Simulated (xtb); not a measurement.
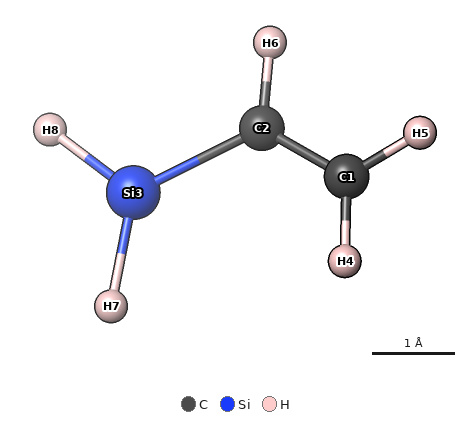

The structure (ball-and-stick view, seen at a tilt; atoms are numbered from 1 in the order of the input). Bond lengths as drawn: C–C 1.35 Å, C–H 1.08 to 1.09 Å, C–Si 1.82 Å and H–Si 1.45 Å.

Run report: C$_{2}$H$_{5}$Si, frequency calculation

System: C$_{2}$H$_{5}$Si, multiplicity 2, SMILES C=C[SiH2].
Method: GFN2-xTB (xtb 6.7.1).

The geometry was optimised with GFN2-xTB.

## What the program printed
```
* xtb version 6.7.1
   ID    Z sym.   atoms
    1    6 C      1, 2
    2   14 Si     3
    3    1 H      4-8

           -------------------------------------------------
          |                Calculation Setup                |
           -------------------------------------------------

          program call               : xtb -u 1 -I detailed.inp --hess --gfn 2 -P 1 -- start.xyz
          coordinate file            : start.xyz
          omp threads                :                     1

           -------------------------------------------------
          |                 G F N 2 - x T B                 |
           -------------------------------------------------

      * Hamiltonian:
        H0-scaling (s, p, d)           1.850000    2.230000    2.230000
        zeta-weighting                 0.500000
      * Dispersion:
        s8                             2.700000
        a1                             0.520000
        a2                             5.000000
        s9                             5.000000
      * Repulsion:
        kExp                           1.500000    1.000000
        rExp                           1.000000
      * Coulomb:
        alpha                          2.000000
        third order                    shell-resolved
        anisotropic                    true
        a3                             3.000000
        a5                             4.000000
        cn-shift                       1.200000
        cn-exp                         4.000000
        max-rad                        5.000000

          ...................................................
          :                      SETUP                      :
          :.................................................:
          :  # basis functions                  23          :
          :  # atomic orbitals                  22          :
          :  # shells                           12          :
          :  # electrons                        17          :
          :  max. iterations                   250          :
          :  Hamiltonian                  GFN2-xTB          :
          :  restarted?                      false          :
          :  GBSA solvation                  false          :
          :  PC potential                    false          :
          :  electronic temp.          300.0000000     K    :
          :  accuracy                    1.0000000          :
          :  -> integral cutoff          0.2500000E+02      :
          :  -> integral neglect         0.1000000E-07      :
          :  -> SCF convergence          0.1000000E-05 Eh   :
          :  -> wf. convergence          0.1000000E-03 e    :
          :  Broyden damping             0.4000000          :
          :  net charge                          0          :
          :  unpaired electrons                  1          :
          ...................................................

 iter      E             dE          RMSdq      gap      omega  full diag
   1     -8.5715568 -0.857156E+01  0.410E+00    2.07       0.0  T
   2     -8.5935692 -0.220124E-01  0.254E+00    2.06       1.0  T
   3     -8.5915323  0.203689E-02  0.145E+00    1.90       1.0  T
   4     -8.5903501  0.118222E-02  0.859E-01    2.09       1.0  T
   5     -8.5950247 -0.467459E-02  0.160E-01    1.99       1.0  T
   6     -8.5950560 -0.313576E-04  0.926E-02    1.97       1.0  T
   7     -8.5950706 -0.145515E-04  0.265E-02    1.97       1.3  T
   8     -8.5950706 -0.545231E-07  0.167E-02    1.97       2.1  T
   9     -8.5950707 -0.396525E-07  0.548E-03    1.97       6.4  T
  10     -8.5950707 -0.409317E-07  0.160E-03    1.97      22.1  T
  11     -8.5950707 -0.481196E-09  0.230E-04    1.97     154.0  T
  12     -8.5950707 -0.341949E-10  0.312E-05    1.97    1131.4  T

   *** convergence criteria satisfied after 12 iterations ***

         #    Occupation            Energy/Eh            Energy/eV
      -------------------------------------------------------------
         1        2.0000           -0.6954765             -18.9249
       ...           ...                  ...                  ...
         3        2.0000           -0.5212381             -14.1836
         4        2.0000           -0.4769905             -12.9796
         5        2.0000           -0.4443847             -12.0923
         6        2.0000           -0.4284991             -11.6601
         7        2.0000           -0.3971554             -10.8071
         8        2.0000           -0.3966497             -10.7934
         9        1.0000           -0.2676332              -7.2827 (HOMO)
        10                         -0.1951226              -5.3096 (LUMO)
        11                         -0.1554945              -4.2312
        12                         -0.1486093              -4.0439
        13                         -0.1367352              -3.7208
        14                         -0.0870107              -2.3677
       ...                                ...                  ...
        22                          0.7536639              20.5082
      -------------------------------------------------------------
                  HL-Gap            0.0725105 Eh            1.9731 eV
             Fermi-level           -0.2817597 Eh           -7.6671 eV

 SCC (total)                   0 d,  0 h,  0 min,  0.006 sec
 SCC setup                      ...        0 min,  0.000 sec (  2.110%)
 Dispersion                     ...        0 min,  0.000 sec (  0.949%)
 classical contributions        ...        0 min,  0.000 sec (  1.009%)
 integral evaluation            ...        0 min,  0.001 sec ( 13.637%)
 iterations                     ...        0 min,  0.003 sec ( 51.619%)
 molecular gradient             ...        0 min,  0.002 sec ( 26.250%)
 printout                       ...        0 min,  0.000 sec (  4.183%)

         :::::::::::::::::::::::::::::::::::::::::::::::::::::
         ::                     SUMMARY                     ::
         :::::::::::::::::::::::::::::::::::::::::::::::::::::
         :: total energy              -8.455243128444 Eh    ::
         :: gradient norm              0.000046911966 Eh/a0 ::
         :: HOMO-LUMO gap              1.973111935932 eV    ::
         ::.................................................::
         :: SCC energy                -8.595070121004 Eh    ::
         :: -> isotropic ES            0.009492943693 Eh    ::
         :: -> anisotropic ES          0.002987489518 Eh    ::
         :: -> anisotropic XC          0.007521130158 Eh    ::
         :: -> dispersion             -0.003981049177 Eh    ::
         :: repulsion energy           0.139826992560 Eh    ::
         :: add. restraining           0.000000000000 Eh    ::
         :: total charge               0.000000000000 e     ::
         :::::::::::::::::::::::::::::::::::::::::::::::::::::

           -------------------------------------------------
          |                Numerical Hessian                |
           -------------------------------------------------
step length          :   0.00500
SCC accuracy         :   0.30000
Hessian scale factor :   1.00000
frozen atoms in %    :   0.00000    0
RMS gradient         :   0.00005
estimated CPU  time      0.00 min

writing file <hessian>.

 projected vibrational frequencies (cm⁻¹)
eigval :       -0.00    -0.00    -0.00     0.00     0.00     0.00
eigval :       32.85   241.30   276.72   479.26   493.75   743.54
eigval :      803.81   806.71   946.91  1011.54  1269.78  1396.05
eigval :     1534.55  2388.55  2400.17  3007.40  3092.80  3113.36
           -------------------------------------------------
          |                Property Printout                |
           -------------------------------------------------

    * Orbital Energies and Occupations

         #    Occupation            Energy/Eh            Energy/eV
      -------------------------------------------------------------
         1        2.0000           -0.6954767             -18.9249
         2        2.0000           -0.5801644             -15.7871
         3        2.0000           -0.5212380             -14.1836
         4        2.0000           -0.4769904             -12.9796
         5        2.0000           -0.4443846             -12.0923
         6        2.0000           -0.4284991             -11.6601
         7        2.0000           -0.3971554             -10.8071
         8        2.0000           -0.3966496             -10.7934
         9        1.0000           -0.2676333              -7.2827 (HOMO)
        10                         -0.1951226              -5.3096 (LUMO)
        11                         -0.1554946              -4.2312
        12                         -0.1486095              -4.0439
        13                         -0.1367354              -3.7208
        14                         -0.0870108              -2.3677
        15                         -0.0105697              -0.2876
        16                          0.1650411               4.4910
        17                          0.1943986               5.2899
        18                          0.3503010               9.5322
        19                          0.5255444              14.3008
        20                          0.5678231              15.4513
       ...                                ...                  ...
        22                          0.7536638              20.5082
      -------------------------------------------------------------
                  HL-Gap            0.0725106 Eh            1.9731 eV
             Fermi-level           -0.2817597 Eh           -7.6671 eV

     #   Z          covCN         q      C6AA      α(0)
     1   6 C        2.852    -0.101    30.536     9.057
     2   6 C        2.788    -0.127    31.216     9.152
     3  14 Si       2.747     0.319   182.876    29.697
     4   1 H        0.926     0.013     2.840     2.636
     5   1 H        0.926     0.021     2.723     2.580
     6   1 H        0.925     0.027     2.628     2.535
     7   1 H        0.922    -0.072     4.677     3.382
     8   1 H        0.922    -0.080     4.907     3.464

 Mol. C6AA /au·bohr⁶  :       1131.061643
 Mol. C8AA /au·bohr⁸  :      41813.667215
 Mol. α(0) /au        :         62.504038

Wiberg/Mayer (AO) data.
largest (>0.10) Wiberg bond orders for each atom

 ---------------------------------------------------------------------------
     #   Z sym  total        # sym  WBO       # sym  WBO       # sym  WBO
 ---------------------------------------------------------------------------
     1   6 C    3.945 --     2 C    1.782     4 H    0.983     5 H    0.978
                             3 Si   0.200
     2   6 C    3.986 --     1 C    1.782     3 Si   1.135     6 H    0.966
     3  14 Si   3.136 --     2 C    1.135     7 H    0.885     8 H    0.883
                             1 C    0.200
     4   1 H    1.000 --     1 C    0.983
     5   1 H    1.000 --     1 C    0.978
     6   1 H    0.999 --     2 C    0.966
     7   1 H    0.995 --     3 Si   0.885
     8   1 H    0.994 --     3 Si   0.883
 ---------------------------------------------------------------------------

Topologies differ in total number of bonds
Writing topology from bond orders to xtbtopo.mol

molecular dipole:
                 x           y           z       tot (Debye)
 q only:        0.181      -0.325       0.217
   full:        0.203      -0.331       0.176       1.084
molecular quadrupole (traceless):
                xx          xy          yy          xz          yz          zz
 q only:        0.229       0.180       0.141       0.276       0.263      -0.370
  q+dip:       -0.242      -1.884      -0.020      -0.964      -0.596       0.261
   full:        0.051      -0.788       0.061      -0.338      -0.068      -0.111

           -------------------------------------------------
          |               Frequency Printout                |
           -------------------------------------------------
 projected vibrational frequencies (cm⁻¹)
eigval :       -0.00    -0.00    -0.00     0.00     0.00     0.00
Molecule has the following symmetry elements: (sigma)
It seems to be the Cs point group
eigval :       32.85   241.30   276.72   479.26   493.75   743.54
eigval :      803.81   806.71   946.91  1011.54  1269.78  1396.05
eigval :     1534.55  2388.55  2400.17  3007.40  3092.80  3113.36
 reduced masses (amu)
   1: 12.04   2: 16.83   3: 19.19   4: 18.36   5: 10.57   6: 15.10   7:  4.22   8:  3.20
   9:  7.90  10:  4.37  11:  7.07  12:  1.61  13:  3.87  14: 14.89  15:  1.79  16:  3.90
  17:  3.97  18:  4.27  19:  9.11  20:  1.54  21:  2.23  22:  1.81  23:  1.47  24:  2.11
 IR intensities (km·mol⁻¹)
   1:  0.46   2:  0.05   3:  0.02   4:  0.09   5:  0.14   6:  0.29   7:  0.45   8:  0.03
   9:  1.33  10:  0.88  11: 79.35  12:121.67  13: 17.78  14: 30.74  15:  8.61  16: 11.81
  17:  1.76  18: 40.14  19: 91.86  20: 80.86  21:451.35  22: 37.50  23: 16.94  24: 58.04
 Raman intensities (Ä⁴*amu⁻¹)
   1:  0.00   2:  0.00   3:  0.00   4:  0.00   5:  0.00   6:  0.00   7:  0.00   8:  0.00
   9:  0.00  10:  0.00  11:  0.00  12:  0.00  13:  0.00  14:  0.00  15:  0.00  16:  0.00
  17:  0.00  18:  0.00  19:  0.00  20:  0.00  21:  0.00  22:  0.00  23:  0.00  24:  0.00
 output can be read by thermo (or use thermo option).
 writing <g98.out> molden fake output.
 recommended (thermochemical) frequency scaling factor: 1.0
           -------------------------------------------------
          |             Thermodynamic Functions             |
           -------------------------------------------------

cs  symmetry found (for desy threshold:  0.10E+00) used in thermo

          ...................................................
          :                      SETUP                      :
          :.................................................:
          :  # frequencies                          18      :
          :  # imaginary freq.                       0      :
          :  linear?                             false      :
          :  only rotor calc.                    false      :
          :  symmetry                               cs      :
          :  rotational number                       1      :
          :  scaling factor                  1.0000000      :
          :  rotor cutoff                   50.0000000 cm⁻¹ :
          :  imag. cutoff                  -20.0000000 cm⁻¹ :
          :.................................................:

    mode    ω/cm⁻¹     T·S(HO)/kcal·mol⁻¹    T·S(FR)/kcal·mol⁻¹   T·S(vib)
   ------------------------------------------------------------------------
       1     32.85    -1.68442 ( 15.70%)    -1.17883 ( 84.30%)    -1.25822
       2    241.30    -0.53467 ( 99.82%)    -0.58996 (  0.18%)    -0.53477
       3    276.72    -0.46328 ( 99.89%)    -0.54942 (  0.11%)    -0.46337
   ------------------------------------------------------------------------

   temp. (K)  partition function   enthalpy   heat capacity  entropy
                                   cal/mol     cal/K/mol   cal/K/mol   J/K/mol
 298.15  VIB   18.0                 1659.261     10.379      9.884
         ROT  0.254E+05              888.752      2.981     23.135
         INT  0.458E+06             2548.014     13.360     33.019
         TR   0.418E+27             1481.254      4.968     38.033
         TOT                        4029.2675    18.3285    71.0521   297.2821

       T/K    H(0)-H(T)+PV         H(T)/Eh          T*S/Eh         G(T)/Eh
   ------------------------------------------------------------------------
    298.15    0.642105E-02    0.611861E-01    0.337592E-01    0.274269E-01
   ------------------------------------------------------------------------

         :::::::::::::::::::::::::::::::::::::::::::::::::::::
         ::                  THERMODYNAMIC                  ::
         :::::::::::::::::::::::::::::::::::::::::::::::::::::
         :: total free energy          -8.427816234246 Eh   ::
         ::.................................................::
         :: total energy               -8.455243128443 Eh   ::
         :: zero point energy           0.054765007876 Eh   ::
         :: G(RRHO) w/o ZPVE           -0.027338113679 Eh   ::
         :: G(RRHO) contrib.            0.027426894197 Eh   ::
         :::::::::::::::::::::::::::::::::::::::::::::::::::::

           -------------------------------------------------
          | TOTAL ENERGY               -8.455243128443 Eh   |
          | TOTAL ENTHALPY             -8.394057074089 Eh   |
          | TOTAL FREE ENERGY          -8.427816234246 Eh   |
          | GRADIENT NORM               0.000047051504 Eh/α |
          | HOMO-LUMO GAP               1.973115132714 eV   |
           -------------------------------------------------

------------------------------------------------------------------------
------------------------------------------------------------------------
 total:
 *  cpu-time:     0 d,  0 h,  0 min,  0.212 sec
 * ratio c/w:     1.000 speedup
 SCF:
 *  cpu-time:     0 d,  0 h,  0 min,  0.006 sec
 * ratio c/w:     0.999 speedup
 analytical hessian:
 *  cpu-time:     0 d,  0 h,  0 min,  0.188 sec
 * ratio c/w:     1.000 speedup
```

## File vibspectrum
```
$vibrational spectrum
#  mode     symmetry     wave number   IR intensity    selection rules
#                         cm**(-1)      (km*mol⁻¹)        IR
     1                      -0.00         0.00000          -
     2                      -0.00         0.00000          -
     3                      -0.00         0.00000          -
     4                       0.00         0.00000          -
     5                       0.00         0.00000          -
     6                       0.00         0.00000          -
     7        a             32.85         0.44582         YES
     8        a            241.30         0.02896         YES
     9        a            276.72         1.32921         YES
    10        a            479.26         0.88072         YES
    11        a            493.75        79.35248         YES
    12        a            743.54       121.66635         YES
    13        a            803.81        17.78345         YES
    14        a            806.71        30.74289         YES
    15        a            946.91         8.61356         YES
    16        a           1011.54        11.80507         YES
    17        a           1269.78         1.75562         YES
    18        a           1396.05        40.13921         YES
    19        a           1534.55        91.86153         YES
    20        a           2388.55        80.86293         YES
    21        a           2400.17       451.34677         YES
    22        a           3007.40        37.50100         YES
    23        a           3092.80        16.94248         YES
    24        a           3113.36        58.03780         YES
$end
```

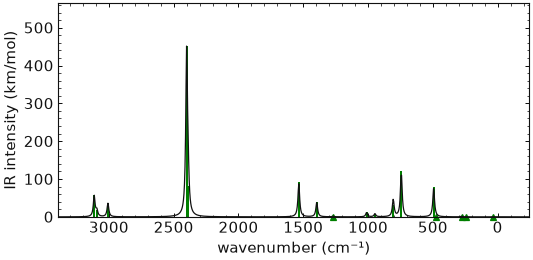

Harmonic infrared spectrum, unscaled: sticks (degenerate modes added up, dark ones marked on the axis) with a Lorentzian envelope of 16 cm⁻¹ full width, scaled to the tallest stick. 18 modes from 33 to 3113 cm⁻¹, none imaginary. The strongest line is at 2400 cm⁻¹ (451 km/mol).

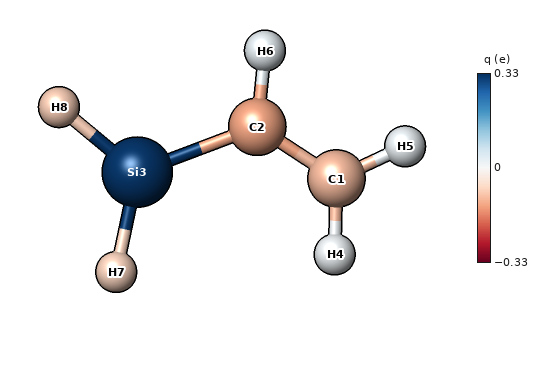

Mulliken charges, as the colour of each atom (ball-and-stick view, seen at a tilt; atoms are numbered from 1 in the order of the input). By element: C −0.13 to −0.10, Si +0.32 and H −0.08 to +0.03 e.

This output came from the following input.

## Input file (start.xyz)
```
8

C     -0.41416     1.00127    -0.89069
C     -0.40820     0.29789     0.25825
Si     0.66740    -1.12316     0.65062
H      0.24796     0.76362    -1.70622
H     -1.08146     1.83238    -1.04597
H     -1.10544     0.59900     1.03362
H      1.64122    -1.64081    -0.28749
H      0.54477    -1.78737     1.93207
```

## File detailed.inp
```
$symmetry
   desy=0.1
$end
```

Launch command:
```bash
xtb -u 1 -I detailed.inp --hess --gfn 2 -P 1 -- start.xyz > run.log
```

## Results in brief

```csv
quantity,value
outcome,converged
electrons treated,17
total energy,−8.455243 hartree
dispersion energy,−0.003981 hartree
basis functions,23
zero-point energy,0.054765 hartree
dipole moment,1.08 D
"wavenumbers, lowest and highest",33 and 3113 cm⁻¹
hardware,"1 thread of Intel Xeon @ 2.70GHz, 189 GiB of memory available, shared host"
peak memory,0.072 GiB
```

Settings chosen away from the usual ones: method = gfn2-xtb; task = frequencies; x = {"symmetry_threshold": 0.1}; geo = {"prev": "A"}. The record of the run, not the program, notes: no spin polarisation: high-spin states lie too high.
